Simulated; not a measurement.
# bismuthene 3 layers, AB: dipole of the cell against applied field, fitted and tested on a withheld row

System: bismuthene 3 layers, AB, 6 Bi in the cell. Cell as run: a = 4.363, b = 4.363, c = 29.140 Å, angles 90.0, 90.0, 120.0°, 6 atoms. From the study “3-layer bismuthene (AB) in a perpendicular field”.

Method: plane-wave DFT, PBE-D4, built-in PAW (set soft_1); response to a field along the normal, atoms held; PAW set soft_1. The program's warnings: xc potential rough in thin density. There is no gap over 0.03 eV, with or without the field. Spin-orbit coupling is left out, which matters for the bands of elements this heavy.

Results; the value marked ? is withheld:

```
applied field (V/Å)  dipole of the cell (e·Å)
               -0.2                   -0.2496
               -0.1                   -0.1225
                  0                         ?
                0.1                    0.1313
                0.2                    0.2583
               0.35                    0.4490
```

**Question.** Fit the rows given and predict the dipole of the cell at applied field = 0 V/Å.

**Law.** In a weak field the induced dipole is proportional to the field, so the points should lie on a straight line whose intercept is the permanent dipole. In symbols, p = c0 + c1 F, with dipole of the cell in e·Å.

**Fit.** Least squares on 5 rows: the means are 0.07 for F and 0.0933 for the value; the sums about the means are Sxx = 0.198 and Sxy = 0.251455. So c1 = Sxy/Sxx = 1.26997 and c0 = 0.0933 − c1 × 0.07 = 0.0044018.

```
applied field (V/Å)  computed       fit  computed − fit
               -0.2   -0.2496  -0.24959        -0.00001
               -0.1   -0.1225  -0.12260         0.00010
                0.1    0.1313   0.13140        -0.00010
                0.2    0.2583   0.25840        -0.00010
               0.35    0.4490   0.44889         0.00011
```

The slope, 1.27 e Å²/V, is the response of the cell; times 14.40 eV Å it is a polarisability volume α of 18.3 Å³. Over the cell's area of 16.48 Å², 4πα/A = 13.9 Å, which in a slab model is d (1 − 1/ε).

**Prediction.** At applied field = 0 V/Å the law predicts 0.00440 e·Å. The computed value is 0.0044 e·Å, within one unit of its last digit of the prediction. The row lies between fitted rows, so this is an interpolation. The miss is of the size of the rounding of the printed values.

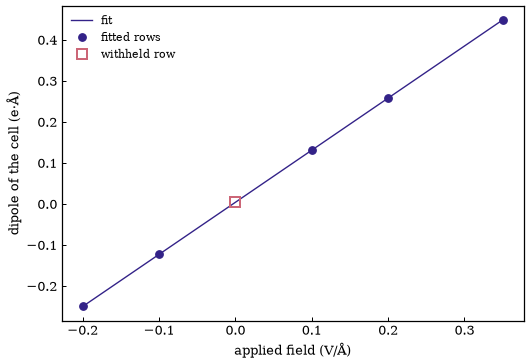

The rows, the fitted law and the withheld row.

Measured cost of this study's runs, whether or not they are used above (PBE-D4, Bi, 6 atoms, k-mesh 12×12×1, cutoff 420 eV), all on 4 threads of Arm Neoverse V2, shared host:

| run | runs | wall time |
| --- | --- | --- |
| SCF, bands and DOS | 2 | 34 to 35 s each |
| SCF and bands | 4 | 26 s each |

[Logs are printed without paths, hosts, clocks, repeated set-up lines and the standing remarks that a program may print on its own settings, such as how far it seeks lower states.]

[Hosts, paths, dates, database ids (printed as entryN), source tags and the programs' standing remarks are cut or masked in the printed files.]

[Maps of the electrostatic potential energy from the program leave out the sawtooth potential of an applied field or a dipole correction, so their vacuum need not be flat; planar profiles and work functions include it.]
